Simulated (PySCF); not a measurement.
**C2H11AsSSi2: density, localisation and related maps**

```xyz
17

C     1.8342    1.2824   -1.4334
S     0.8810   -0.1940   -1.8857
Si   -0.1234   -0.5198    0.0350
C    -0.8903   -2.2572   -0.1650
Si   -1.7710    1.1346    0.3377
As    1.5447   -0.7145    1.7143
H     2.4714    1.5232   -2.2779
H     1.1594    2.1104   -1.2317
H     2.4502    1.0704   -0.5585
H    -1.4269   -2.5254    0.7414
H    -0.1215   -3.0080   -0.3344
H    -1.5857   -2.3053   -0.9966
H    -1.1425    2.4390    0.5923
H    -2.6793    1.3103   -0.7964
H    -2.5772    0.8147    1.5194
H     1.5011    0.7624    1.9915
H     0.4687   -0.9110    2.7382
```

Geometry: GFN2-xTB.

Level of theory: wB97X-D/def2-SVPD, SCF density, gas phase in PySCF.

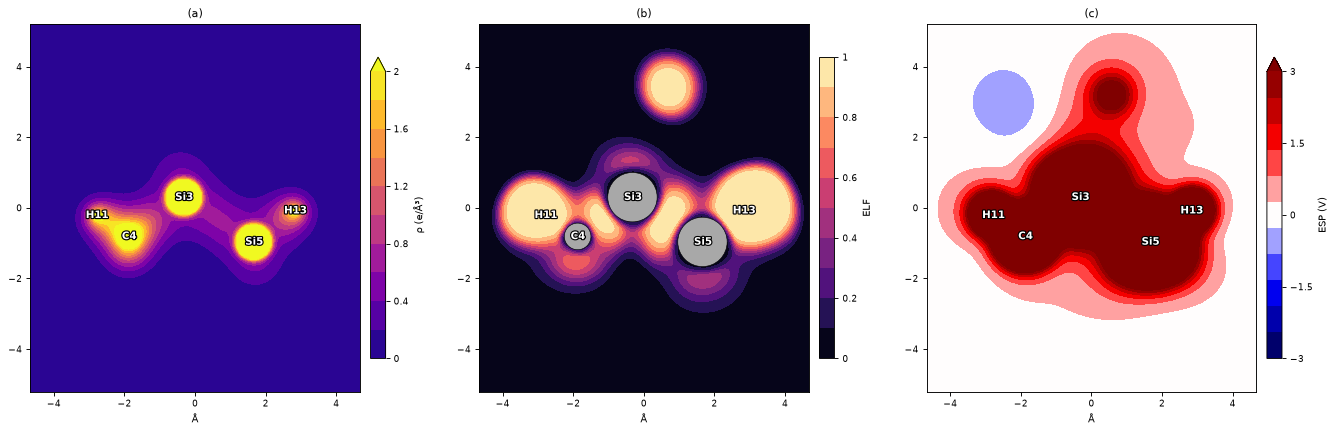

Figure 1. (a) electron density; (b) electron localisation function; (c) electrostatic potential on the plane of atoms Si3, C4 and H11. Grey discs cover the atomic cores in the ELF map.

> Read the bonding off the picture.

Atoms in the plane: Si, C and H. C–Si (1.91 Å): the density is about 0.91 e/Å³ at the midpoint; the ELF peaks at about 0.95 between the atoms, as expected for localised, covalent bonding. Si–Si (2.35 Å): ρ at the midpoint is about 0.64 e/Å³; the ELF peaks at about 1 between the atoms: localised, covalent bonding. C–H (1.09 Å): the density is about 1.9 e/Å³ at the midpoint; the ELF climbs to about 1 towards the hydrogen, as it does in any bond to H (a covalent bond by its length). Si–H (1.47 Å): the density is about 0.78 e/Å³ at the midpoint; the ELF climbs to about 1 towards the hydrogen. In this plane, outside the dense part of the molecule, the potential is most negative (−0.4 V) near As6, which lies off the plane.

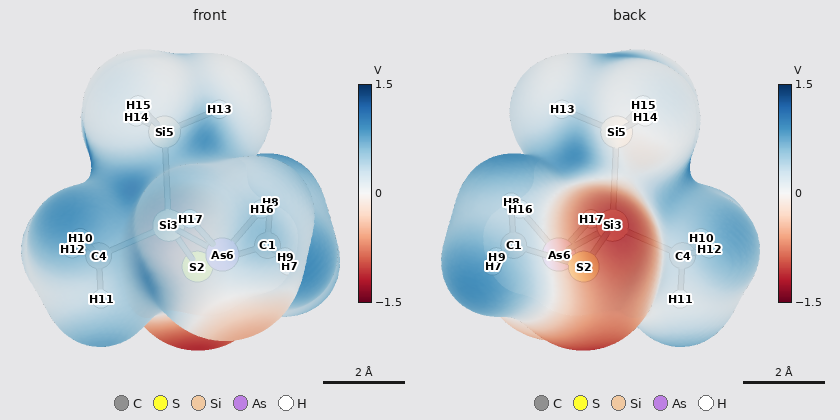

Figure 2. The molecular electrostatic potential painted on the density surface at 0.002 e/bohr³, seen from the front and from behind; the colour scale runs from red (negative) to blue (positive).

> Where is the surface potential most negative and most positive?

The most negative region (about −1.1 V, or −25 kcal/mol for a unit charge) lies over S2, the most positive (about +1.0 V, or +23 kcal/mol for a unit charge) over Si3, Si5 and H9.

> How polar is the molecule by this calculation?

Its dipole moment is 1.14 D.

The TDDFT wB97X-D/def2-SVPD run behind this (17 atoms in its input) took 2.2 min on one thread of Arm Neoverse N1, with a peak memory of 1.1 GiB. The host was shared with other jobs, which can slow a run.
